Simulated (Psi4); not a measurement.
**Molecular dynamics, with input and output: C2H2F2 (part 1 of 2)**

- system: C2H2F2
- method: M06-2X/6-31G**, RKS (Psi4 1.11)

The geometry comes from this level: PBE0-D4/def2-TZVP (4 decimals).

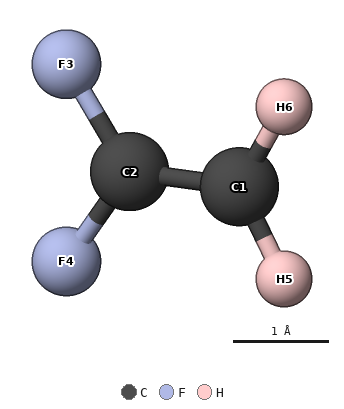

Figure 1. The input geometry (ball-and-stick view, seen at a tilt; atoms are numbered from 1 in the order of the input).

The input (c2h2f2_ase.py)
```python
import numpy as np
from ase.calculators.psi4 import Psi4
from ase.io import read
from ase import units
from ase.md.velocitydistribution import MaxwellBoltzmannDistribution, Stationary
from ase.md.verlet import VelocityVerlet

atoms = read('c2h2f2.sdf')
calc = Psi4(atoms=atoms, method='m06-2x', basis='6-31G**', memory='1600MB', num_threads=1, charge=0, multiplicity=1, label='calc')
atoms.calc = calc

MaxwellBoltzmannDistribution(atoms, temperature_K=600.0, rng=np.random.default_rng(542))
Stationary(atoms)
dyn = VelocityVerlet(atoms, 1.0 * units.fs)
def show():
    ep, ek = atoms.get_potential_energy(), atoms.get_kinetic_energy()
    print(f'step {dyn.nsteps:3d}  Epot {ep:14.6f}  Ekin {ek:9.6f}  Etot {ep + ek:14.6f} eV  T {atoms.get_temperature():7.1f} K')
dyn.attach(show)
dyn.run(40)
```

File c2h2f2.sdf
```

     RDKit          3D

  6  5  0  0  0  0  0  0  0  0999 V2000
   -0.1159    0.4710   -0.5444 C   0  0  0  0  0  0  0  0  0  0  0  0
    0.1050   -0.3946    0.4201 C   0  0  0  0  0  0  0  0  0  0  0  0
   -0.4549   -0.3636    1.6076 F   0  0  0  0  0  0  0  0  0  0  0  0
    0.9192   -1.4221    0.3430 F   0  0  0  0  0  0  0  0  0  0  0  0
    0.3942    0.3606   -1.4884 H   0  0  0  0  0  0  0  0  0  0  0  0
   -0.8056    1.2848   -0.3842 H   0  0  0  0  0  0  0  0  0  0  0  0
  2  1  2  0
  3  2  1  0
  4  2  1  0
  5  1  1  0
  6  1  1  0
M  END
$$$$
```

Launch command:
```bash
python c2h2f2_ase.py
```

What the program printed
```
gradient() will perform analytic gradient computation.

   => Loading Basis Set <=

    Name: 6-31G**
    Role: ORBITAL
    Keyword: BASIS

         ---------------------------------------------------------
                                   SCF
                              RKS Reference
                        1 Threads,   1525 MiB Core
         ---------------------------------------------------------

  ==> Geometry <==

    Molecular point group: c1
    Full point group: C1

    Geometry (in Angstrom), charge = 0, multiplicity = 1:

       Center              X                  Y                   Z               Mass
    ------------   -----------------  -----------------  -----------------  -----------------
         C           -0.347284535129     0.914790968291    -0.997891668585    12.000000000000
         C           -0.018288233398     0.049861119739    -0.047895797358    12.000000000000
         F           -0.542519479122     0.190689631315     1.133732586867    18.998403162730
         F            0.822582863188    -0.931587487839    -0.324989450146    18.998403162730
         H            0.083484669037     0.749278168425    -1.959589473829     1.007825032230
         H           -1.010117595800     1.731361867625    -0.833929723615     1.007825032230

  Running in c1 symmetry.

  Rotational constants: A =      0.39113  B =      0.32641  C =      0.17793 [cm^-1]
  Rotational constants: A =  11725.65665  B =   9785.51416  C =   5334.13603 [MHz]
  Nuclear repulsion =  117.868479655768652

  Charge       = 0
  Multiplicity = 1
  Electrons    = 32
  Nalpha       = 16
  Nbeta        = 16

  ==> Algorithm <==

  SCF Algorithm Type is DF.
  DIIS enabled.
  MOM disabled.
  Fractional occupation disabled.
  Guess Type is SAD.
  Energy threshold   = 1.00e-08
  Density threshold  = 1.00e-08
  Integral threshold = 1.00e-12

  ==> Primary Basis <==

  Basis Set: 6-31G**
    Blend: 6-31G**
    Number of shells: 30
    Number of basis functions: 70
    Number of Cartesian functions: 70
    Spherical Harmonics?: false
    Max angular momentum: 2

  ==> DFT Potential <==

   => LibXC <=

    Version 7.1.2

   => Composite Functional: M06-2X <=

    Deriv               =              1
    GGA                 =           TRUE
    Meta                =           TRUE

    Exchange Hybrid     =           TRUE
    MP2 Hybrid          =          FALSE

   => Exchange Functionals <=

    1.0000   XC_HYB_MGGA_X_M06_2X

   => Exact (HF) Exchange <=

    0.5400               HF

   => Correlation Functionals <=

    1.0000   XC_MGGA_C_M06_2X

   => LibXC Density Thresholds  <==

    XC_MGGA_C_M06_2X:  1.00E-12
    XC_HYB_MGGA_X_M06_2X:  1.00E-15

   => Molecular Quadrature <=

    Radial Scheme          =       TREUTLER
    Pruning Scheme         =           NONE
    Nuclear Scheme         =       TREUTLER

    Blocking Scheme        =         OCTREE
    BS radius alpha        =              1
    Pruning alpha          =              1
    Radial Points          =             75
    Spherical Points       =            302
    Total Points           =         129136
    Total Blocks           =           1038
    Max Points             =            256
    Max Functions          =             70
    Weights Tolerance      =       1.00E-15

   => Loading Basis Set <=

    Name: (6-31G** AUX)
    Role: JKFIT
    Keyword: DF_BASIS_SCF

  ==> Integral Setup <==

  DFHelper Memory: AOs need 0.016 GiB; user supplied 0.540 GiB.
  SCF_SUBTYPE=INCORE selected. In-core MEM_DF algorithm will be used.
  Using in-core AOs.

  ==> MemDFJK: Density-Fitted J/K Matrices <==

    J tasked:                   Yes
    K tasked:                   Yes
    wK tasked:                   No
    Memory [MiB]:               552
    Algorithm:                 Core
    Schwarz Cutoff:           1E-12
    Mask sparsity (%):       0.3673
    Fitting Condition:        1E-10

   => Auxiliary Basis Set <=

  Basis Set: (6-31G** AUX)
    Blend: CC-PVDZ-JKFIT
    Number of shells: 114
    Number of basis functions: 374
    Number of Cartesian functions: 374
    Spherical Harmonics?: false
    Max angular momentum: 3

  Cached 100.0% of DFT collocation blocks in 0.578 [GiB].

  Minimum eigenvalue in the overlap matrix is 2.8580475130E-03.
  Reciprocal condition number of the overlap matrix is 4.4721134666E-04.
    Using symmetric orthogonalization.

  ==> Pre-Iterations <==

  SCF Guess: Superposition of Atomic Densities via on-the-fly atomic UHF (no occupation information).

   -------------------------
    Irrep   Nso     Nmo
   -------------------------
     A         70      70
   -------------------------
    Total      70      70
   -------------------------

  ==> Iterations <==

                           Total Energy        Delta E     RMS |[F,P]|

   @DF-RKS iter SAD:  -276.56592371020787   -2.76566e+02   0.00000e+00
   @DF-RKS iter   1:  -276.80099800313383   -2.35074e-01   7.92810e-03 ADIIS/DIIS
   @DF-RKS iter   2:  -276.77834716017560    2.26508e-02   8.34742e-03 ADIIS/DIIS
   @DF-RKS iter   3:  -276.94541729163632   -1.67070e-01   1.02672e-03 ADIIS/DIIS
   @DF-RKS iter   4:  -276.94791556041963   -2.49827e-03   1.91725e-04 ADIIS/DIIS
   @DF-RKS iter   5:  -276.94799874119536   -8.31808e-05   4.57742e-05 DIIS
   @DF-RKS iter   6:  -276.94800267389689   -3.93270e-06   2.32425e-05 DIIS
   @DF-RKS iter   7:  -276.94800365375403   -9.79857e-07   4.41440e-06 DIIS
   @DF-RKS iter   8:  -276.94800370750988   -5.37559e-08   5.15266e-07 DIIS
   @DF-RKS iter   9:  -276.94800370840119   -8.91305e-10   7.81918e-08 DIIS
   @DF-RKS iter  10:  -276.94800370842722   -2.60343e-11   1.59633e-08 DIIS
   @DF-RKS iter  11:  -276.94800370842808   -8.52651e-13   3.78354e-09 DIIS
  Energy and wave function converged.

  ==> Post-Iterations <==

   Electrons on quadrature grid:
      Ntotal   =   31.9999954333 ; deviation = -4.567e-06

    Orbital Energies [Eh]
    ---------------------

    Doubly Occupied:

       1A    -25.300795     2A    -25.298031     3A    -10.719330
       4A    -10.540911     5A     -1.432286     6A     -1.383006
       7A     -0.876763     8A     -0.732749     9A     -0.678174
      10A     -0.621502    11A     -0.606664    12A     -0.548132
      13A     -0.543897    14A     -0.494873    15A     -0.480366
      16A     -0.312982

    Virtual:

      17A      0.073475    18A      0.180899    19A      0.194150
      20A      0.205909    21A      0.349990    22A      0.354456
      23A      0.553235    24A      0.572800    25A      0.602301
      26A      0.642157    27A      0.670309    28A      0.705143
      29A      0.862015    30A      0.972042    31A      0.973183
      32A      1.066468    33A      1.155999    34A      1.226774
      35A      1.317221    36A      1.335869    37A      1.390989
      38A      1.431906    39A      1.435548    40A      1.455784
      41A      1.548262    42A      1.716243    43A      1.789887
      44A      1.849040    45A      1.861296    46A      1.873971
      47A      1.913742    48A      1.957684    49A      1.987830
      50A      2.052791    51A      2.089330    52A      2.136122
      53A      2.149575    54A      2.345881    55A      2.360409
      56A      2.458135    57A      2.502928    58A      2.633017
      59A      2.759613    60A      2.792332    61A      2.812893
      62A      3.070590    63A      3.100275    64A      3.135253
      65A      3.433542    66A      3.643072    67A      4.104037
      68A      4.392852    69A      4.731784    70A      5.212830

    Final Occupation by Irrep:
              A
    DOCC [    16 ]
    NA   [    16 ]
    NB   [    16 ]

  @DF-RKS Final Energy:  -276.94800370842808

   => Energetics <=

    Nuclear Repulsion Energy =            117.8684796557686525
    One-Electron Energy =                -615.5953694029187773
    Two-Electron Energy =                 236.3551230957163511
    DFT Exchange-Correlation Energy =     -15.5762370569942625
    Empirical Dispersion Energy =           0.0000000000000000
    VV10 Nonlocal Energy =                  0.0000000000000000
    Total Energy =                       -276.9480037084280752

Computation Completed

Properties will be evaluated at   0.000000,   0.000000,   0.000000 [a0]

Properties computed using the SCF density matrix

 Multipole Moments:

 ------------------------------------------------------------------------------------
     Multipole            Electronic (a.u.)      Nuclear  (a.u.)        Total (a.u.)
 ------------------------------------------------------------------------------------

 L = 1.  Multiply by 2.5417464519 to convert [e a0] to [Debye]
 Dipole X            :          1.0497054           -1.1328891           -0.0831837
 Dipole Y            :         -2.8390873            3.0244535            0.1853662
 Dipole Z            :          3.2077680           -3.3817703           -0.1740023
 Magnitude           :                                                    0.2675013

 ------------------------------------------------------------------------------------

	total time  =          8 seconds =       0.13 minutes

         ------------------------------------------------------------
                                   SCF GRAD
         ------------------------------------------------------------

  ==> Geometry <==

    Molecular point group: c1
    Full point group: C1

    Geometry (in Angstrom), charge = 0, multiplicity = 1:

       Center              X                  Y                   Z               Mass
    ------------   -----------------  -----------------  -----------------  -----------------
         C           -0.347284535129     0.914790968291    -0.997891668585    12.000000000000
         C           -0.018288233398     0.049861119739    -0.047895797358    12.000000000000
         F           -0.542519479122     0.190689631315     1.133732586867    18.998403162730
         F            0.822582863188    -0.931587487839    -0.324989450146    18.998403162730
         H            0.083484669037     0.749278168425    -1.959589473829     1.007825032230
         H           -1.010117595800     1.731361867625    -0.833929723615     1.007825032230

  Nuclear repulsion =  117.868479655768652

  ==> Basis Set <==

  Basis Set: 6-31G**
    Blend: 6-31G**
    Number of shells: 30
    Number of basis functions: 70
    Number of Cartesian functions: 70
    Spherical Harmonics?: false
    Max angular momentum: 2

  ==> DFJKGrad: Density-Fitted SCF Gradients <==

    Gradient:                    1
    J tasked:                  Yes
    K tasked:                  Yes
    wK tasked:                  No
    Integrals threads:           1
    Memory [MiB]:             1144
    Schwarz Cutoff:          1E-12
    Fitting Condition:       1E-10

   => Auxiliary Basis Set <=

  Basis Set: (6-31G** AUX)
    Blend: CC-PVDZ-JKFIT
    Number of shells: 114
    Number of basis functions: 374
    Number of Cartesian functions: 374
    Spherical Harmonics?: false
    Max angular momentum: 3

  ==> DFT Potential <==

   => LibXC <=

    Version 7.1.2

   => Composite Functional: M06-2X <=

    Deriv               =              1
    GGA                 =           TRUE
    Meta                =           TRUE

    Exchange Hybrid     =           TRUE
    MP2 Hybrid          =          FALSE

   => Exchange Functionals <=

    1.0000   XC_HYB_MGGA_X_M06_2X

   => Exact (HF) Exchange <=

    0.5400               HF

   => Correlation Functionals <=

    1.0000   XC_MGGA_C_M06_2X

   => LibXC Density Thresholds  <==

    XC_MGGA_C_M06_2X:  1.00E-12
    XC_HYB_MGGA_X_M06_2X:  1.00E-15

   => Molecular Quadrature <=

    Radial Scheme          =       TREUTLER
    Pruning Scheme         =           NONE
    Nuclear Scheme         =       TREUTLER

    Blocking Scheme        =         OCTREE
    BS radius alpha        =              1
    Pruning alpha          =              1
    Radial Points          =             75
    Spherical Points       =            302
    Total Points           =         129136
    Total Blocks           =           1038
    Max Points             =            256
    Max Functions          =             70
    Weights Tolerance      =       1.00E-15

  -Total Gradient:
     Atom            X                  Y                   Z
    ------   -----------------  -----------------  -----------------
       1       -0.009746127721     0.013473686698    -0.000211278078
       2        0.011306305907    -0.036682273172     0.049849292038
       3       -0.010776274080     0.025318167483    -0.027465738946
       4        0.005336530133     0.006755263162    -0.028698843365
       5       -0.003341633021    -0.001897463990     0.010751343408
       6        0.007217059669    -0.006872539681    -0.004424518122

	total time  =          2 seconds =       0.03 minutes
```

Standard output
```
step   0  Epot   -7536.399065  Ekin  0.391222  Etot   -7536.007843 eV  T   504.4 K
step   1  Epot   -7536.372944  Ekin  0.366859  Etot   -7536.006084 eV  T   473.0 K
step   2  Epot   -7536.320973  Ekin  0.317362  Etot   -7536.003611 eV  T   409.2 K
step   3  Epot   -7536.281949  Ekin  0.279127  Etot   -7536.002822 eV  T   359.9 K
step   4  Epot   -7536.269339  Ekin  0.265088  Etot   -7536.004251 eV  T   341.8 K
step   5  Epot   -7536.262275  Ekin  0.255788  Etot   -7536.006488 eV  T   329.8 K
step   6  Epot   -7536.229323  Ekin  0.222697  Etot   -7536.006626 eV  T   287.1 K
step   7  Epot   -7536.171989  Ekin  0.168372  Etot   -7536.003617 eV  T   217.1 K
step   8  Epot   -7536.135005  Ekin  0.132983  Etot   -7536.002022 eV  T   171.5 K
step   9  Epot   -7536.141170  Ekin  0.136151  Etot   -7536.005019 eV  T   175.6 K
step  10  Epot   -7536.150345  Ekin  0.142632  Etot   -7536.007713 eV  T   183.9 K
step  11  Epot   -7536.124754  Ekin  0.118175  Etot   -7536.006579 eV  T   152.4 K
step  12  Epot   -7536.080904  Ekin  0.077064  Etot   -7536.003840 eV  T    99.4 K
step  13  Epot   -7536.060518  Ekin  0.057900  Etot   -7536.002619 eV  T    74.7 K
step  14  Epot   -7536.082729  Ekin  0.078678  Etot   -7536.004052 eV  T   101.4 K
step  15  Epot   -7536.125925  Ekin  0.119053  Etot   -7536.006872 eV  T   153.5 K
step  16  Epot   -7536.148876  Ekin  0.141057  Etot   -7536.007819 eV  T   181.9 K
step  17  Epot   -7536.140096  Ekin  0.135091  Etot   -7536.005005 eV  T   174.2 K
step  18  Epot   -7536.140399  Ekin  0.137662  Etot   -7536.002736 eV  T   177.5 K
step  19  Epot   -7536.180716  Ekin  0.175468  Etot   -7536.005248 eV  T   226.2 K
step  20  Epot   -7536.226794  Ekin  0.218745  Etot   -7536.008048 eV  T   282.0 K
step  21  Epot   -7536.237588  Ekin  0.230499  Etot   -7536.007089 eV  T   297.2 K
step  22  Epot   -7536.223801  Ekin  0.219464  Etot   -7536.004337 eV  T   283.0 K
step  23  Epot   -7536.223974  Ekin  0.221112  Etot   -7536.002861 eV  T   285.1 K
step  24  Epot   -7536.258290  Ekin  0.254408  Etot   -7536.003882 eV  T   328.0 K
step  25  Epot   -7536.308872  Ekin  0.302334  Etot   -7536.006538 eV  T   389.8 K
step  26  Epot   -7536.334766  Ekin  0.326819  Etot   -7536.007947 eV  T   421.4 K
step  27  Epot   -7536.316884  Ekin  0.311325  Etot   -7536.005559 eV  T   401.4 K
step  28  Epot   -7536.291006  Ekin  0.288482  Etot   -7536.002524 eV  T   372.0 K
step  29  Epot   -7536.299527  Ekin  0.295373  Etot   -7536.004154 eV  T   380.9 K
step  30  Epot   -7536.320707  Ekin  0.313393  Etot   -7536.007314 eV  T   404.1 K
step  31  Epot   -7536.309242  Ekin  0.302317  Etot   -7536.006925 eV  T   389.8 K
step  32  Epot   -7536.267885  Ekin  0.263792  Etot   -7536.004093 eV  T   340.1 K
step  33  Epot   -7536.235927  Ekin  0.233668  Etot   -7536.002258 eV  T   301.3 K
step  34  Epot   -7536.239512  Ekin  0.235453  Etot   -7536.004059 eV  T   303.6 K
step  35  Epot   -7536.259180  Ekin  0.254265  Etot   -7536.004915 eV  T   327.8 K
step  36  Epot   -7536.258350  Ekin  0.250817  Etot   -7536.007534 eV  T   323.4 K
step  37  Epot   -7536.210345  Ekin  0.206492  Etot   -7536.003853 eV  T   266.2 K
step  38  Epot   -7536.155932  Ekin  0.153452  Etot   -7536.002480 eV  T   197.9 K
step  39  Epot   -7536.135718  Ekin  0.133053  Etot   -7536.002665 eV  T   171.6 K
step  40  Epot   -7536.139038  Ekin  0.134028  Etot   -7536.005010 eV  T   172.8 K
```

Trajectory as extended XYZ (Å, eV, eV/Å), 41 frames, from step=0 to step=40
```
6
Properties=species:S:1:pos:R:3:forces:R:3 step=0 energy=-7536.39913
C    -0.1159    0.4710   -0.5444   -0.0405   0.1556  -0.1724
C     0.1050   -0.3946    0.4201   -0.0098   0.0385  -0.0428
F    -0.4549   -0.3636    1.6076   -0.1439   0.0255   0.2757
F     0.9192   -1.4221    0.3430    0.1979  -0.2375  -0.0391
H     0.3942    0.3606   -1.4884    0.0150  -0.0121  -0.0128
H    -0.8056    1.2848   -0.3842   -0.0135   0.0095   0.0142
6
Properties=species:S:1:pos:R:3:forces:R:3 step=1 energy=-7536.37301
C    -0.1251    0.4760   -0.5477    0.2556   0.1994  -0.5730
C     0.1054   -0.3932    0.4181   -0.1183   0.2896  -0.2950
F    -0.4453   -0.3698    1.6037   -0.3664   0.1339   0.5691
F     0.9143   -1.4208    0.3503    0.3775  -0.3520  -0.2336
H     0.4222    0.3527   -1.4999   -0.5299   0.1811   0.7159
H    -0.8169    1.3083   -0.3743    0.3872  -0.4722  -0.1605
6
Properties=species:S:1:pos:R:3:forces:R:3 step=2 energy=-7536.32103
C    -0.1341    0.4812   -0.5514    0.5390   0.1097  -0.6806
C     0.1057   -0.3916    0.4158   -0.2204   0.5208  -0.5293
F    -0.4360   -0.3759    1.6001   -0.5834   0.2490   0.8429
F     0.9096   -1.4196    0.3575    0.5491  -0.4540  -0.4350
H     0.4451    0.3466   -1.5046   -0.9073   0.3341   1.1112
H    -0.8246    1.3273   -0.3659    0.6281  -0.7755  -0.2913
6
Properties=species:S:1:pos:R:3:forces:R:3 step=3 energy=-7536.28201
C    -0.1427    0.4864   -0.5556    0.7905  -0.1410  -0.4894
C     0.1058   -0.3896    0.4131   -0.3099   0.7044  -0.7126
F    -0.4269   -0.3818    1.5969   -0.7864   0.3710   1.0781
F     0.9052   -1.4187    0.3645    0.7009  -0.5303  -0.6394
H     0.4594    0.3437   -1.4987   -1.0591   0.4270   1.1327
H    -0.8262    1.3389   -0.3603    0.6680  -0.8411  -0.3581
6
Properties=species:S:1:pos:R:3:forces:R:3 step=4 energy=-7536.26940
C    -0.1506    0.4915   -0.5603    0.9807  -0.5323  -0.0406
C     0.1057   -0.3870    0.4098   -0.3790   0.8089  -0.8091
F    -0.4182   -0.3876    1.5943   -0.9683   0.4995   1.2580
F     0.9012   -1.4181    0.3711    0.8234  -0.5698  -0.8433
H     0.4635    0.3449   -1.4819   -0.9622   0.4492   0.7936
H    -0.8214    1.3424   -0.3582    0.5077  -0.6606  -0.3520
6
Properties=species:S:1:pos:R:3:forces:R:3 step=5 energy=-7536.26234
C    -0.1578    0.4962   -0.5650    1.0636  -1.0044   0.6144
C     0.1053   -0.3837    0.4058   -0.4185   0.8063  -0.7893
F    -0.4101   -0.3932    1.5923   -1.1236   0.6337   1.3710
F     0.8975   -1.4177    0.3773    0.9105  -0.5659  -1.0440
H     0.4583    0.3503   -1.4575   -0.6123   0.3963   0.1270
H    -0.8118    1.3396   -0.3594    0.1800  -0.2678  -0.2745
```

Cost: the Psi4 run behind this (6 atoms in its input) took 6.5 min on one thread of Intel Xeon Platinum 8259CL (Skylake/Cascade Lake). The host was shared, so the time is rough.
